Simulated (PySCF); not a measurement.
C2H6O (charge +1): single-point calculation

C2H6O, charge +1, multiplicity 2, computed with CAM-B3LYP/cc-pVDZ, UKS (PySCF 2.14.0).

The geometry is that of the parent species in another charge or spin state. The geometry comes from this level: PBE0-D4/def2-TZVP.

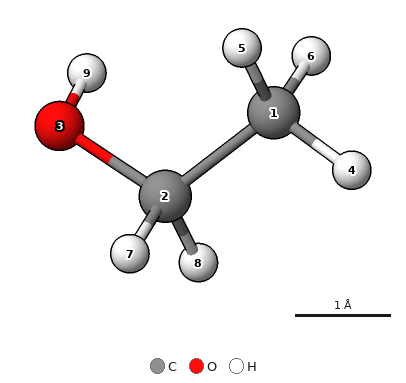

Figure 1. The structure as given in the input (ball-and-stick view, seen at a tilt; atoms are numbered from 1 in the order of the input).

**The input (job.py)**
```python
from pyscf import gto, dft

mol = gto.M(
    atom='''
C     -1.013649     1.080167    -0.885148
C      0.580902    -1.133836    -0.028913
O      2.278065    -0.493974     1.930544
H     -2.233656     0.539328    -2.462124
H      0.184437     2.647317    -1.490994
H     -2.232900     1.753855     0.644019
H      1.761792    -1.807712    -1.582646
H     -0.638349    -2.716670     0.539706
H      1.313360     0.131525     3.335367
''',
    verbose=3,
    basis='cc-pvdz',
    max_memory=1860,
    spin=1,
    charge=1,
    unit='bohr',
)

mf = dft.UKS(mol, xc='cam-b3lyp')
mf.grids.level = 5
mf.conv_tol = 1e-10
mf.kernel()
if not mf.converged:
    mf = mf.newton().run(mf.mo_coeff, mf.mo_occ)

energy = mf.e_tot
print(f'total energy: {energy:.8f} hartree')
```

Command:
```bash
OMP_NUM_THREADS=1 python job.py
```

**The program's output**
```
WARN: HOMO -0.357446068729562 >= LUMO -0.357446068729563

converged SCF energy = -154.582249757287  <S^2> = 0.75442283  2S+1 = 2.0044179
total energy: -154.58224976 hartree
```

**Results in brief**

| quantity | value |
| --- | --- |
| outcome | converged |
| total energy | −154.582250 hartree |
| basis functions | 72 |
| ⟨S²⟩ | 0.754 |
| hardware | 1 thread of Arm Neoverse V1, 24 GiB of memory available, shared host |
| wall time | 45 s |
| peak memory | 0.38 GiB |

**Remarks**

Further notes kept with the run: dipole of an ion depends on the origin.
